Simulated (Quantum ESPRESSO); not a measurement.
# 2H-MoSSe, 2 layers, AA' stacking, stepped through the field along the normal, part 3 of 4

Aim: how the results for 2H-MoSSe, 2 layers, AA' stacking change with the field along the normal.

Quantum ESPRESSO 7.5; plane-wave DFT, PBE, GBRV ultrasoft pseudopotentials.

So far. Step 2 (Relaxing cell and ions of the reference):  The last row is no step: it is a fresh SCF in the final cell with a new plane-wave basis, +0 meV from the row before.

## (5) Bands along a path, 0 V/Å

Bands along a path place the edges.

Contents of m0.bands.in:

```
&control
  prefix = 'm0.bands'
  outdir = './out'
  pseudo_dir = './pseudo'
  calculation = 'bands'
  tefield = .true.
  dipfield = .true.
/
&system
  ibrav = 0
  nat = 6
  ntyp = 3
  ecutwfc = 40
  ecutrho = 200
  occupations = 'smearing'
  smearing = 'fd'
  degauss = 0.002
  edir = 3
  emaxpos = 0.97
  eopreg = 0.04
  eamp = 0.0
  nbnd = 32
/
&electrons
  conv_thr = 1e-07
  mixing_beta = 0.4
  electron_maxstep = 120
  mixing_mode = 'local-TF'
/
ATOMIC_SPECIES
  Se  78.9710  se_pbe_v1.uspp.F.UPF
  Mo  95.9500  mo_pbe_v1.uspp.F.UPF
  S   32.0600  s_pbe_v1.4.uspp.F.UPF
CELL_PARAMETERS angstrom
  3.21630640700000 0.00000000000000 0.00000000000000
  -1.60815320300000 2.78540305400000 0.00000000000000
  0.00000000000000 0.00000000000000 26.98614275600000
ATOMIC_POSITIONS crystal
  Se  0.333333333300 0.666666666700 0.324020197200
  Mo  0.000000000000 0.000000000000 0.387343434600
  S   0.333333333300 0.666666666700 0.444095586300
  Se  0.000000000000 0.000000000000 0.556469625100
  Mo  0.333333333300 0.666666666700 0.619791850600
  S   0.000000000000 0.000000000000 0.676571693700
K_POINTS crystal_b
4
  0.0000000000 0.0000000000 0.0000000000 10
  0.5000000000 0.0000000000 0.0000000000 10
  0.3333333333 0.3333333333 0.0000000000 10
  0.0000000000 0.0000000000 0.0000000000 1
```

On the command line:

```console
$ cp -r out/m0.scf.save out/m0.bands.save
$ cp out/m0.scf.xml out/m0.bands.xml
$ OMP_NUM_THREADS=1 mpirun -n 4 pw.x -nk 4 -in m0.bands.in > m0.bands.out
```

Log:

```text
[banner, memory and clock lines left out]
Program PWSCF v.7.5 starts

          URL

     Presently no symmetry can be used with electric field

     Atomic positions and unit cell read from directory:
     ./out/m0.bands.save/

     G-vector sticks info

     bravais-lattice index     =            0
     lattice parameter (alat)  =       6.0779  a.u.
     unit-cell volume          =    1631.4842 (a.u.)^3
     number of atoms/cell      =            6
     number of atomic types    =            3
     number of electrons       =        52.00
     number of Kohn-Sham states=           32
     kinetic-energy cutoff     =      40.0000  Ry
     charge density cutoff     =     200.0000  Ry
     Exchange-correlation=  SLA  PW   PBX  PBC
                           (   1   4   3   4   0   0   0)

     celldm(1)=   6.077938  celldm(2)=   0.000000  celldm(3)=   0.000000
     celldm(4)=   0.000000  celldm(5)=   0.000000  celldm(6)=   0.000000

     crystal axes: (cart. coord. in units of alat)
               a(1) = (   1.000000   0.000000   0.000000 )
               a(2) = (  -0.500000   0.866025   0.000000 )
               a(3) = (   0.000000   0.000000   8.390414 )

     reciprocal axes: (cart. coord. in units 2 pi/alat)
               b(1) = (  1.000000  0.577350 -0.000000 )
               b(2) = (  0.000000  1.154701  0.000000 )
               b(3) = (  0.000000 -0.000000  0.119184 )

     PseudoPot. # 1 for Se read from file:
     ./pseudo/se_pbe_v1.uspp.F.UPF
     Pseudo is Ultrasoft + core correction, Zval =  6.0
     Generated by new atomic code, or converted to UPF format
     Using radial grid of  877 points,  6 beta functions with:
                l(1) =   0
                l(2) =   0
                l(3) =   1
                l(4) =   1
                l(5) =   2
                l(6) =   2
     Q(r) pseudized with  8 coefficients,  rinner =    1.300   1.300   1.300
                                                       1.300   1.300

     PseudoPot. # 2 for Mo read from file:
     ./pseudo/mo_pbe_v1.uspp.F.UPF
     Pseudo is Ultrasoft + core correction, Zval = 14.0
     Generated by new atomic code, or converted to UPF format
     Using radial grid of  889 points,  6 beta functions with:
                l(1) =   0
                l(2) =   0
                l(3) =   1
                l(4) =   1
                l(5) =   2
                l(6) =   2
     Q(r) pseudized with  6 coefficients,  rinner =    1.000   1.000   1.000
                                                       1.000   1.000

     PseudoPot. # 3 for S  read from file:
     ./pseudo/s_pbe_v1.4.uspp.F.UPF
     Pseudo is Ultrasoft + core correction, Zval =  6.0
     Generated by new atomic code, or converted to UPF format
     Using radial grid of  907 points,  6 beta functions with:
                l(1) =   0
                l(2) =   0
                l(3) =   1
                l(4) =   1
                l(5) =   2
                l(6) =   2
     Q(r) pseudized with  8 coefficients,  rinner =    1.300   1.300   1.300
                                                       1.300   1.300

     atomic species   valence    mass     pseudopotential
     Se                6.00    78.97100     Se( 1.00)
     Mo               14.00    95.95000     Mo( 1.00)
     S                 6.00    32.06000     S ( 1.00)

     No symmetry found

   Cartesian axes

     site n.     atom                  positions (alat units)
         1        Se     tau(   1) = (   0.0000000   0.5773503   2.7186636  )
         2        Mo     tau(   2) = (   0.0000000   0.0000000   3.2499718  )
         3        S      tau(   3) = (   0.0000000   0.5773503   3.7261459  )
         4        Se     tau(   4) = (   0.0000000   0.0000000   4.6690106  )
         5        Mo     tau(   5) = (   0.0000000   0.5773503   5.2003103  )
         6        S      tau(   6) = (   0.0000000   0.0000000   5.6767167  )

     number of k points=    31  Fermi-Dirac smearing, width (Ry)=  0.0020
                       cart. coord. in units 2pi/alat
        k(    1) = (   0.0000000   0.0000000   0.0000000), wk =   0.0645161
        k(    2) = (   0.0500000   0.0288675   0.0000000), wk =   0.0645161
        k(    3) = (   0.1000000   0.0577350   0.0000000), wk =   0.0645161
        k(    4) = (   0.1500000   0.0866025   0.0000000), wk =   0.0645161
        k(    5) = (   0.2000000   0.1154701   0.0000000), wk =   0.0645161
        k(    6) = (   0.2500000   0.1443376   0.0000000), wk =   0.0645161
        k(    7) = (   0.3000000   0.1732051   0.0000000), wk =   0.0645161
        k(    8) = (   0.3500000   0.2020726   0.0000000), wk =   0.0645161
        k(    9) = (   0.4000000   0.2309401   0.0000000), wk =   0.0645161
        k(   10) = (   0.4500000   0.2598076   0.0000000), wk =   0.0645161
        k(   11) = (   0.5000000   0.2886751   0.0000000), wk =   0.0645161
        k(   12) = (   0.4833333   0.3175426   0.0000000), wk =   0.0645161
        k(   13) = (   0.4666667   0.3464102   0.0000000), wk =   0.0645161
        k(   14) = (   0.4500000   0.3752777   0.0000000), wk =   0.0645161
        k(   15) = (   0.4333333   0.4041452   0.0000000), wk =   0.0645161
        k(   16) = (   0.4166667   0.4330127   0.0000000), wk =   0.0645161
        k(   17) = (   0.4000000   0.4618802   0.0000000), wk =   0.0645161
        k(   18) = (   0.3833333   0.4907477   0.0000000), wk =   0.0645161
        k(   19) = (   0.3666667   0.5196152   0.0000000), wk =   0.0645161
        k(   20) = (   0.3500000   0.5484828   0.0000000), wk =   0.0645161
        k(   21) = (   0.3333333   0.5773503   0.0000000), wk =   0.0645161
        k(   22) = (   0.3000000   0.5196152   0.0000000), wk =   0.0645161
        k(   23) = (   0.2666667   0.4618802   0.0000000), wk =   0.0645161
        k(   24) = (   0.2333333   0.4041452   0.0000000), wk =   0.0645161
        k(   25) = (   0.2000000   0.3464102   0.0000000), wk =   0.0645161
        k(   26) = (   0.1666667   0.2886751   0.0000000), wk =   0.0645161
        k(   27) = (   0.1333333   0.2309401   0.0000000), wk =   0.0645161
        k(   28) = (   0.1000000   0.1732051   0.0000000), wk =   0.0645161
        k(   29) = (   0.0666667   0.1154701   0.0000000), wk =   0.0645161
        k(   30) = (   0.0333333   0.0577350   0.0000000), wk =   0.0645161
        k(   31) = (   0.0000000   0.0000000   0.0000000), wk =   0.0645161

     Dense  grid:    78091 G-vectors     FFT dimensions: (  27,  27, 240)

     Smooth grid:    55837 G-vectors     FFT dimensions: (  25,  25, 216)

     The potential is recalculated from file :
     ./out/m0.bands.save/charge-density

     negative rho (up, down):  3.262E-03 0.000E+00

[...]
k = 0.4500 0.2598 0.0000 (  6996 PWs)   bands (ev):

   -59.2272 -58.5817 -33.5233 -33.3510 -33.2739 -32.8775 -32.7042 -32.6283
   -10.9009 -10.6083 -10.2609  -9.9084  -4.1945  -3.5457  -3.2791  -2.7403
    -2.3137  -1.6724  -1.3954  -0.7338  -0.3985   0.2577   0.8222   0.8377
     1.4805   1.4988   3.7288   4.0528   4.3767   4.7316   5.2213   5.7537

          k = 0.5000 0.2887 0.0000 (  7004 PWs)   bands (ev):

   -59.2264 -58.5809 -33.5312 -33.3493 -33.2758 -32.8854 -32.7025 -32.6302
   -10.8374 -10.5747 -10.2034  -9.8788  -4.2759  -3.6284  -3.3449  -2.7884
    -2.3468  -1.6923  -1.4235  -0.7620  -0.4146   0.2450   0.8528   0.8908
     1.5125   1.5572   3.7391   4.1279   4.3867   4.8105   5.2294   5.7659

          k = 0.4833 0.3175 0.0000 (  6992 PWs)   bands (ev):

   -59.2263 -58.5808 -33.5301 -33.3491 -33.2781 -32.8843 -32.7023 -32.6325
   -10.8317 -10.5708 -10.1979  -9.8751  -4.2599  -3.6139  -3.3483  -2.7872
    -2.3483  -1.6915  -1.4318  -0.7764  -0.4089   0.2501   0.6458   1.0357
     1.3085   1.6983   3.7411   4.1367   4.3885   4.8183   5.2511   5.6998

          k = 0.4667 0.3464 0.0000 (  6976 PWs)   bands (ev):

   -59.2260 -58.5805 -33.5267 -33.3486 -33.2849 -32.8809 -32.7018 -32.6393
   -10.8150 -10.5595 -10.1820  -9.8642  -4.2123  -3.5715  -3.3585  -2.7852
    -2.3516  -1.6920  -1.4509  -0.8118  -0.3970   0.2531   0.3691   1.0209
     1.1462   1.8056   3.7411   4.1653   4.3904   4.8413   5.3073   5.5374

          k = 0.4500 0.3753 0.0000 (  6970 PWs)   bands (ev):

   -59.2256 -58.5801 -33.5212 -33.3477 -33.2959 -32.8754 -32.7009 -32.6502
   -10.7884 -10.5415 -10.1565  -9.8468  -4.1341  -3.5083  -3.3719  -2.7868
    -2.3530  -1.7000  -1.4660  -0.8526  -0.3887   0.0068   0.2894   0.6838
     1.2172   1.8747   3.7253   4.2160   4.3853   4.8759   5.2629   5.4688

          k = 0.4333 0.4041 0.0000 (  6992 PWs)   bands (ev):

   -59.2251 -58.5796 -33.5136 -33.3466 -33.3104 -32.8678 -32.6998 -32.6648
   -10.7537 -10.5181 -10.1232  -9.8243  -4.0271  -3.4671  -3.3500  -2.7977
    -2.3478  -1.7177  -1.4653  -0.8879  -0.4008  -0.3545   0.2763   0.3283
     1.2670   1.9221   3.6835   4.2666   4.3833   4.8832   5.1027   5.5851

          k = 0.4167 0.4330 0.0000 (  6998 PWs)   bands (ev):

   -59.2245 -58.5790 -33.5041 -33.3453 -33.3278 -32.8583 -32.6985 -32.6822
   -10.7133 -10.4910 -10.0846  -9.7982  -3.8947  -3.4946  -3.2502  -2.8200
    -2.3323  -1.7360  -1.4511  -0.9340  -0.7278  -0.4147  -0.0681   0.2847
     1.3099   1.9629   3.6148   4.2427   4.4428   4.7562   5.1083   5.5759

          k = 0.4000 0.4619 0.0000 (  7014 PWs)   bands (ev):

   -59.2238 -58.5784 -33.4930 -33.3472 -33.3440 -32.8472 -32.7015 -32.6972
   -10.6705 -10.4626 -10.0437  -9.7708  -3.7456  -3.5404  -3.1268  -2.8442
    -2.3087  -1.7436  -1.4413  -1.1823  -0.8620  -0.5393  -0.3483   0.2541
     1.3565   2.0080   3.5251   4.1632   4.4958   4.6443   5.1843   5.4342

          k = 0.3833 0.4907 0.0000 (  7026 PWs)   bands (ev):

   -59.2232 -58.5778 -33.4806 -33.3673 -33.3428 -32.8348 -32.7216 -32.6959
   -10.6292 -10.4352 -10.0043  -9.7445  -3.6534  -3.5159  -3.0395  -2.8231
    -2.2879  -1.7419  -1.5707  -1.3955  -0.8795  -0.8254  -0.4187   0.2055
     1.4119   2.0618   3.4248   4.0661   4.4094   4.7094   5.2058   5.3955

          k = 0.3667 0.5196 0.0000 (  7030 PWs)   bands (ev):

   -59.2227 -58.5773 -33.4674 -33.3868 -33.3417 -32.8217 -32.7411 -32.6949
   -10.5938 -10.4119  -9.9705  -9.7222  -3.6862  -3.3509  -3.0380  -2.7112
    -2.3053  -1.8544  -1.7069  -1.4787  -1.0570  -0.8705  -0.4439   0.1456
     1.4722   2.1206   3.3284   3.9724   4.3193   4.8091   5.1509   5.4636

          k = 0.3500 0.5485 0.0000 (  7034 PWs)   bands (ev):

   -59.2224 -58.5769 -33.4553 -33.4034 -33.3410 -32.8095 -32.7577 -32.6942
   -10.5691 -10.3957  -9.9470  -9.7066  -3.7217  -3.1811  -3.0622  -2.5848
    -2.4186  -1.9480  -1.7582  -1.5874  -1.1215  -0.8876  -0.4479   0.0908
     1.5237   2.1707   3.2553   3.9023   4.2653   4.8901   5.1043   5.5300

          k = 0.3333 0.5774 0.0000 (  7038 PWs)   bands (ev):

   -59.2223 -58.5768 -33.4493 -33.4110 -33.3407 -32.8035 -32.7653 -32.6939
   -10.5599 -10.3896  -9.9382  -9.7008  -3.7357  -3.0917  -3.0793  -2.5280
    -2.5061  -1.9176  -1.8601  -1.6030  -1.1263  -0.8990  -0.4451   0.0665
     1.5454   2.1919   3.2271   3.8754   4.2484   4.9256   5.0852   5.5562

          k = 0.3000 0.5196 0.0000 (  7040 PWs)   bands (ev):

   -59.2229 -58.5774 -33.4631 -33.3896 -33.3420 -32.8173 -32.7439 -32.6952
   -10.6050 -10.4180  -9.9807  -9.7277  -3.6681  -3.3127  -3.0131  -2.6801
    -2.2402  -1.9262  -1.6690  -1.5444  -1.1106  -0.8715  -0.4321   0.1731
     1.4480   2.0954   3.3364   3.9765   4.2970   4.7736   5.1417   5.4456

          k = 0.2667 0.4619 0.0000 (  7012 PWs)   bands (ev):

   -59.2248 -58.5794 -33.4721 -33.3561 -33.3461 -32.8263 -32.7104 -32.6993
   -10.7551 -10.5067 -10.1204  -9.8103  -3.5166  -3.4345  -2.8989  -2.7408
    -2.0502  -1.7896  -1.5954  -1.3073  -0.9212  -0.8773  -0.2565   0.4090
     1.2319   1.8769   3.5165   4.1170   4.3336   4.5366   5.1140   5.2513

          k = 0.2333 0.4041 0.0000 (  6996 PWs)   bands (ev):

   -59.2282 -58.5828 -33.4632 -33.3533 -33.3223 -32.8174 -32.7065 -32.6766
   -11.0103 -10.6522 -10.3530  -9.9391  -3.5205  -3.0717  -2.8585  -2.4064
    -2.0768  -1.8808  -1.3219  -1.0698  -0.9716  -0.4207   0.0176   0.6608
     1.0467   1.6830   3.4737   4.0663   4.1480   4.6146   4.8160   5.2150

          k = 0.2000 0.3464 0.0000 (  6950 PWs)   bands (ev):

   -59.2330 -58.5875 -33.4358 -33.3633 -33.2908 -32.7900 -32.7165 -32.6451
   -11.3394 -10.8572 -10.6317 -10.0974  -3.4054  -2.7424  -2.5497  -2.2193
    -1.9324  -1.8286  -1.3709  -0.9684  -0.5825   0.0446   0.2569   0.8591
     0.9691   1.5897   3.2788   3.9178   4.0047   4.5358   4.7029   5.0955

          k = 0.1667 0.2887 0.0000 (  6922 PWs)   bands (ev):

   -59.2386 -58.5931 -33.3930 -33.3752 -33.2631 -32.7473 -32.7283 -32.6174
   -11.6976 -11.1363 -10.8801 -10.2675  -3.3238  -2.5828  -2.3037  -2.0166
    -1.7269  -1.4112  -1.2849  -0.8199  -0.2202   0.3616   0.4414   0.9485
     1.0312   1.6022   3.2350   3.8408   3.9252   4.4072   4.6865   4.9265

          k = 0.1333 0.2309 0.0000 (  6936 PWs)   bands (ev):

   -59.2446 -58.5991 -33.3879 -33.3408 -33.2400 -32.7411 -32.6951 -32.5943
   -12.0430 -11.4491 -11.0789 -10.4322  -3.4514  -2.6172  -2.1359  -1.6552
    -1.3540  -1.1475  -0.7987  -0.4689  -0.1333   0.4802   0.5380   1.0122
     1.2484   1.7253   3.3863   3.8853   3.9968   4.4422   4.6939   4.7791

          k = 0.1000 0.1732 0.0000 (  6954 PWs)   bands (ev):

   -59.2502 -58.6048 -33.3998 -33.2873 -33.2219 -32.7530 -32.6417 -32.5762
   -12.3427 -11.7341 -11.2403 -10.5765  -3.7026  -2.8343  -1.7774  -1.3061
    -1.0195  -0.7509  -0.4325  -0.1340  -0.0848   0.4910   0.5865   1.0656
     1.5449   1.9200   3.6722   4.0425   4.2083   4.5641   4.7301   4.8591

          k = 0.0667 0.1155 0.0000 (  6928 PWs)   bands (ev):

   -59.2549 -58.6094 -33.4096 -33.2411 -33.2090 -32.7627 -32.5955 -32.5633
   -12.5730 -11.9566 -11.3622 -10.6882  -3.9431  -3.0620  -1.3879  -0.9811
    -0.7445  -0.6435  -0.1137  -0.0348   0.1123   0.5509   0.7519   1.0641
     1.7340   2.1277   4.0700   4.2430   4.4404   4.7994   4.8066   4.8527

          k = 0.0333 0.0577 0.0000 (  6923 PWs)   bands (ev):

   -59.2579 -58.6124 -33.4160 -33.2098 -33.2013 -32.7691 -32.5642 -32.5556
   -12.7175 -12.0972 -11.4383 -10.7587  -4.1072  -3.2214  -1.0509  -0.8465
    -0.7601  -0.3425  -0.1849   0.2301   0.3342   0.4955   0.9802   1.0518
     1.7509   2.2859   4.3435   4.4690   4.5731   4.7331   4.9967   5.1479

          k = 0.0000 0.0000 0.0000 (  6907 PWs)   bands (ev):

   -59.2590 -58.6135 -33.4182 -33.1987 -33.1987 -32.7713 -32.5531 -32.5531
   -12.7667 -12.1453 -11.4642 -10.7828  -4.1649  -3.2780  -0.8837  -0.8837
    -0.7213  -0.2242  -0.2242   0.4027   0.4084   0.4084   1.0560   1.0560
     1.7253   2.3387   4.4185   4.4185   4.7771   4.7771   5.0903   5.0903

     XML data file, pseudopotentials, collected wavefunctions

                                        0.00s GPU  (     690 calls)
[key lines of the parts left out:]
Dipole field         -0.0010 Ry au,
```

Wall time 56 s (4 MPI ranks of Arm Neoverse V1, shared host); peak memory 0.42 GiB.

Read from the output:

```
gap by band count : 0.8883 eV
```

Band numbers count within the set of bands kept for display. The electronic bands at the labelled points (eV, zero at the highest filled level of the SCF mesh; v1 is the highest filled band, c1 the lowest empty one):

| point | v4 | v3 | v2 | v1 | c1 | c2 | c3 | c4 |
| --- | --- | --- | --- | --- | --- | --- | --- | --- |
| Γ | -1.28 | -1.28 | -0.61 | 0.00 | 2.08 | 2.08 | 2.44 | 2.44 |
| M | -1.49 | -1.45 | -0.83 | -0.78 | 1.40 | 1.79 | 2.05 | 2.47 |
| K | -2.78 | -2.27 | -0.79 | -0.15 | 0.89 | 1.54 | 1.91 | 2.59 |
| Γ | -1.28 | -1.28 | -0.61 | 0.00 | 2.08 | 2.08 | 2.44 | 2.44 |

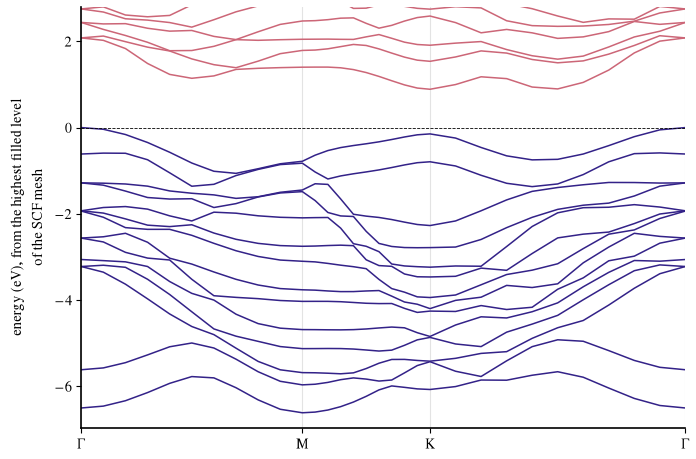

Electronic bands along the path; lines of filled and empty bands in two colours.

Along this path the valence top lies at Γ and the conduction bottom at K.

## (6) SCF with pw.x, 0.05 V/Å

Contents of m1.scf.in:

```
&control
  prefix = 'm1.scf'
  outdir = './out'
  pseudo_dir = './pseudo'
  calculation = 'scf'
  tprnfor = .true.
  tefield = .true.
  dipfield = .true.
/
&system
  ibrav = 0
  nat = 6
  ntyp = 3
  ecutwfc = 40
  ecutrho = 200
  occupations = 'smearing'
  smearing = 'fd'
  degauss = 0.002
  edir = 3
  emaxpos = 0.97
  eopreg = 0.04
  eamp = 0.00097235
  nbnd = 32
/
&electrons
  conv_thr = 1e-09
  mixing_beta = 0.4
  electron_maxstep = 120
  mixing_mode = 'plain'
  startingpot = 'file'
/
ATOMIC_SPECIES
  Se  78.9710  se_pbe_v1.uspp.F.UPF
  Mo  95.9500  mo_pbe_v1.uspp.F.UPF
  S   32.0600  s_pbe_v1.4.uspp.F.UPF
CELL_PARAMETERS angstrom
  3.21630640700000 0.00000000000000 0.00000000000000
  -1.60815320300000 2.78540305400000 0.00000000000000
  0.00000000000000 0.00000000000000 26.98614275600000
ATOMIC_POSITIONS crystal
  Se  0.333333333300 0.666666666700 0.324020197200
  Mo  0.000000000000 0.000000000000 0.387343434600
  S   0.333333333300 0.666666666700 0.444095586300
  Se  0.000000000000 0.000000000000 0.556469625100
  Mo  0.333333333300 0.666666666700 0.619791850600
  S   0.000000000000 0.000000000000 0.676571693700
K_POINTS automatic
  12 12 1 0 0 0
```

On the command line:

```console
$ cp -r out/m0.scf.save out/m1.scf.save
$ OMP_NUM_THREADS=1 mpirun -n 4 pw.x -nk 4 -in m1.scf.in > m1.scf.out
```

Log:

```text
[banner, memory and clock lines left out]
Program PWSCF v.7.5 starts
[...]
number of electrons       =        52.00
     number of Kohn-Sham states=           32
     kinetic-energy cutoff     =      40.0000  Ry
     charge density cutoff     =     200.0000  Ry
[...]
number of k points=    74  Fermi-Dirac smearing, width (Ry)=  0.0020
[...]
Dense  grid:    78091 G-vectors     FFT dimensions: (  27,  27, 240)
[...]
The initial density is read from file :
[...]
negative rho (up, down):  3.262E-03 0.000E+00
[...]
Starting wfcs are   42 randomized atomic wfcs
[...]
negative rho (up, down):  3.260E-03 0.000E+00
[...]
estimated scf accuracy    <       0.00594877 Ry
[...]
negative rho (up, down):  3.264E-03 0.000E+00
[...]
estimated scf accuracy    <       0.09262393 Ry
[...]
negative rho (up, down):  3.262E-03 0.000E+00
[...]
estimated scf accuracy    <       0.00006701 Ry
[...]
negative rho (up, down):  3.262E-03 0.000E+00
[...]
estimated scf accuracy    <       0.00001561 Ry
[...]
negative rho (up, down):  3.262E-03 0.000E+00
[...]
estimated scf accuracy    <       0.00000589 Ry
[...]
negative rho (up, down):  3.261E-03 0.000E+00
[...]
estimated scf accuracy    <       0.00000209 Ry
[...]
negative rho (up, down):  3.261E-03 0.000E+00
[...]
estimated scf accuracy    <       0.00000021 Ry
[...]
negative rho (up, down):  3.261E-03 0.000E+00
[...]
estimated scf accuracy    <       0.00000006 Ry
[...]
negative rho (up, down):  3.261E-03 0.000E+00
[...]
estimated scf accuracy    <          8.1E-09 Ry
[...]
negative rho (up, down):  3.261E-03 0.000E+00
[...]
estimated scf accuracy    <          2.8E-09 Ry
[...]
negative rho (up, down):  3.261E-03 0.000E+00
[...]
Computed dipole along edir(3) :
        Dipole               -0.0809 Ry au,         -0.2057 Debye
        Dipole field         -0.0006 Ry au,
        E field amplitude [Ha a.u.]:  9.7235E-04
        Potential amp.        0.1562 Ry
        Total length         48.9566 bohr
[...]
the Fermi energy is     2.7616 ev
!    total energy              =    -414.41698253 Ry
     estimated scf accuracy    <          1.6E-10 Ry
     smearing contrib. (-TS)   =      -0.00000000 Ry
     internal energy E=F+TS    =    -414.41698253 Ry
[...]
one-electron contribution =   -3073.28502464 Ry
     hartree contribution      =    1543.06800642 Ry
     xc contribution           =    -115.18255946 Ry
     ewald contribution        =    1230.98238733 Ry
     electric field correction =       0.00020782 Ry
     convergence has been achieved in  11 iterations
     negative rho (up, down):  3.261E-03 0.000E+00
[...]
Total force =     0.007469     Total SCF correction =     0.000079
[...]
```

The job ended after 2.1 min (4 MPI ranks; peak memory 0.72 GiB; 8.3 min of CPU time).

Numbers from this step:

| Item | Value |
| --- | --- |
| free energy | -5638.4303 eV |
| Fermi energy | 2.762 eV |
| dipole along the normal | -0.04283 e·Å |
| valence top, on the run's zero | 2.358 eV |
| conduction bottom, on the run's zero | 3.212 eV |
| gap by band count | 0.8539 eV |

(Part 3 of 4 ends here.)

[Logs are printed without paths, hosts, clocks, repeated set-up lines and the standing remarks that a program may print on its own settings, such as how far it seeks lower states.]

[Hosts, paths, dates, database ids (printed as entryN), source tags and the programs' standing remarks are cut or masked in the printed files.]

[Maps of the electrostatic potential energy from the unnamed code leave out the sawtooth potential of an applied field or a dipole correction, so their vacuum need not be flat; planar profiles and work functions include it.]
